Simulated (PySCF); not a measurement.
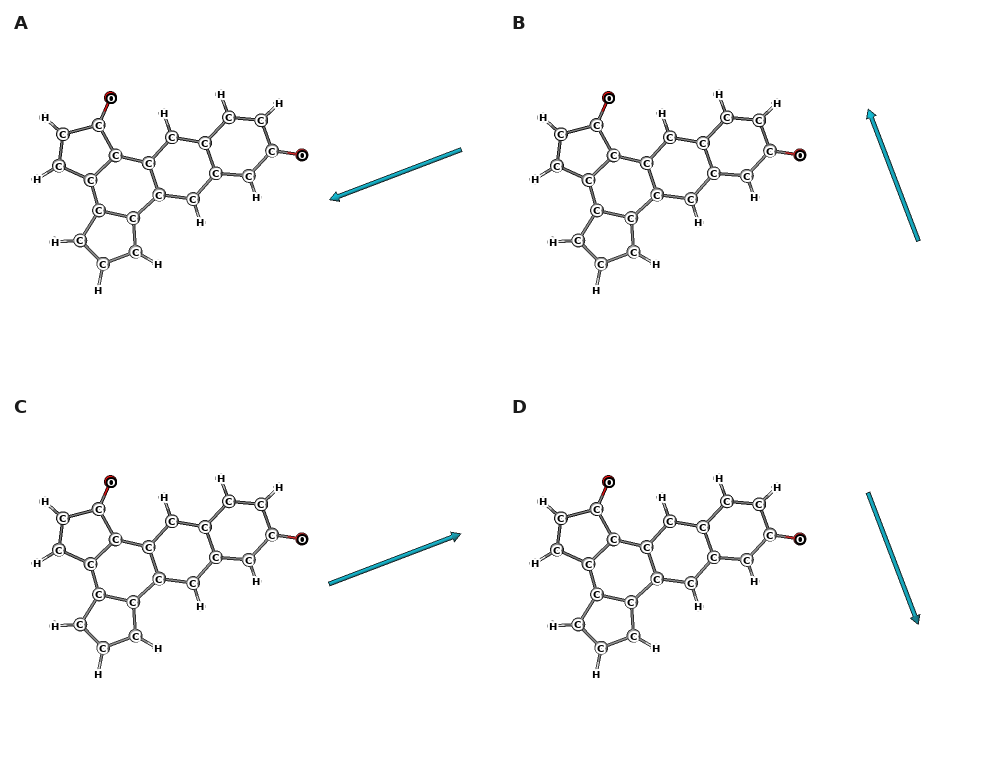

The same molecule four times, each with an arrow. Geometry: a frame of a GFN2-xTB molecular-dynamics simulation, not a minimum. Properties computed with CAM-B3LYP/6-31G*, gas phase (PySCF 2.14.0).

> Which arrow points along the dipole moment, from the negative to the positive end?

A. The dipole moment is 5.11 D.

Run time: the PySCF run behind this (32 atoms in its input) took 70 s on one thread of Arm Neoverse V1, with a peak memory of 0.68 GiB. The host was shared, so the time is rough.
